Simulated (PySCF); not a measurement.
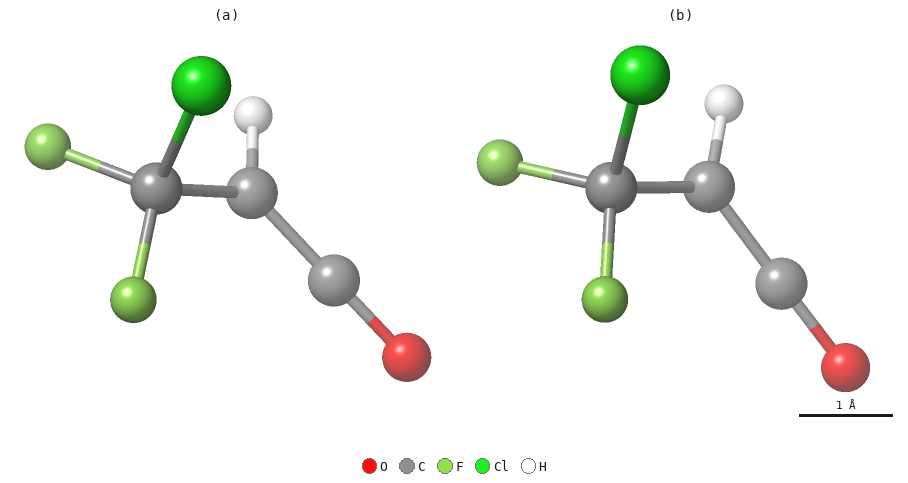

The structure of C3HClF2O before (left) and after (right) a relaxation, at one scale.

The picture is a ball-and-stick view, seen from a free direction.

The start comes from GFN2-xTB.

Method: PBE0-D3(BJ)/def2-SVP geometry optimisation, gas phase (PySCF). 

> Describe what moved and what it gained.

Over 7 geometry steps the energy falls by 0.057 eV. Largest force component: 1.4 eV/Å at the start, 0.018 eV/Å at the end. The atom that moves furthest after the best rigid fit is the H atom (0.25 Å). By element the largest moves are H 0.25 Å, O 0.21 Å, Cl 0.21 Å, F 0.20 Å, C 0.09 Å. Among the contacts that change: C–Cl 1.813 → 1.790 Å, C–C 1.301 → 1.321 Å, C–H 1.077 → 1.091 Å, C–F 1.343 → 1.336 Å. Among the angles between lasting bonds that change: C–C–H 115.8° → 120.1°, C–C–C 124.1° → 121.0°, C–C–F 112.8° → 110.5°.

Time and hardware: the PBE0-D3(BJ)/def2-SVP geometry optimisation behind this (8 atoms in its input) took 33 s of wall time on one thread (processor not recorded).
